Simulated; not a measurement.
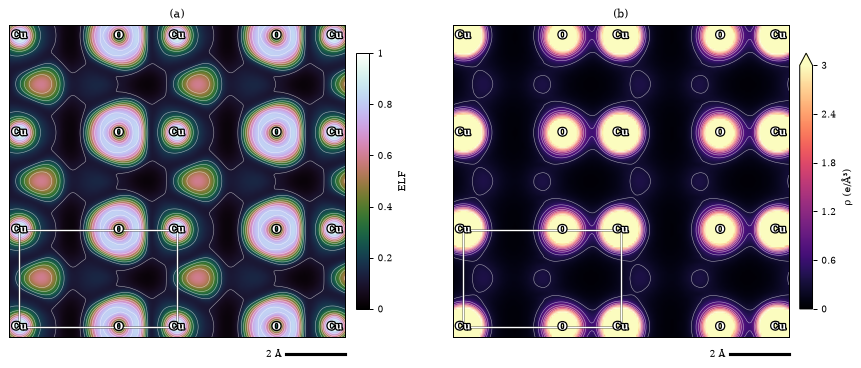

Figure 1: CuO. (a) ELF; (b) valence pseudo-density on the (101̄) plane of the conventional cell.

Space group P2₁; a generated structure, not necessarily the stable one; built by placing these elements on a known structure type; computed pressure about −9 GPa in this cell.

Theory: Kohn-Sham DFT of a periodic cell, PBE, built-in PAW.

Core electrons are frozen (PAW), and the valence fields are smoothed inside the atomic spheres.

Question: Interpret the plot.

Answer: Atoms in the plane: Cu and O. Atoms just off the plane (O, 0.9 Å away) can leave unmarked features too. Cu–O (1.98 Å): the density is about 0.63 e/Å³ at the midpoint; the ELF peaks at about 0.85 in the valence shell of O, 0.6 Å from its nucleus, and is about 0.20 at the midpoint; no localised pair shows between them. Between the atoms the lowest density in this plane is 0.04 e/Å³. The features right at Cu lie inside the PAW spheres, where the map follows smoothed inner orbitals and isn't to be read closely.

Question: Metal or insulator at this level of theory?

Answer: It is gapless in this calculation (a metal or semimetal); semilocal functionals without U, or without the true magnetic order, often close the gap of such compounds.

Timing: the PBE relaxation behind this (4 atoms in its input) needed 21 s of wall time on 2 threads of Intel Xeon Platinum 8223CL (Skylake/Cascade Lake), with a peak memory of 0.46 GiB. The command was `dft run input.yaml --threads 2 --pin off --max-ram 5632MiB --backend cpu --events-out ev --progress --plain --runs-dir out`. The host was shared with other jobs. The program was a development build.
